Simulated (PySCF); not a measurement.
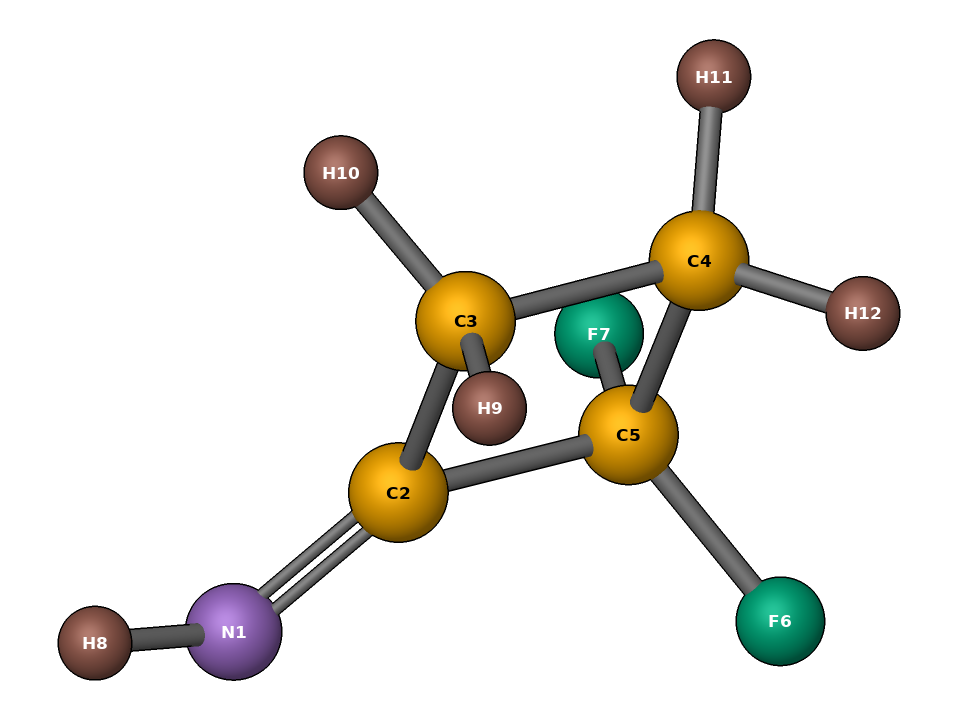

The questions are on isotropic NMR shieldings of the C atoms. Computed geometry: GFN2-xTB optimisation. No frequency run is at hand to confirm it as a minimum. Method: GIAO PBE0/pcSseg-1 NMR shielding, non-relativistic, gas phase (PySCF 2.14.0).

**Which C atom is the most shielded (lowest chemical shift)?**

C3 (155.6 ppm).

**Which C atom is the least shielded (highest chemical shift)?**

C2 (4.8 ppm).

**How wide is the range of C shifts?**

150.8 ppm.

List the isotropic NMR shieldings of the C atoms.

```tsv
atom	σ (ppm)
C2	4.8
C3	155.6
C4	153.8
C5	57.6
```

The PBE0/pcSseg-1 NMR shielding run behind this (12 atoms in its input) took 18 s on one thread of Arm Neoverse V1, with a peak memory of 0.7 GiB. The host was shared, so the time is rough.
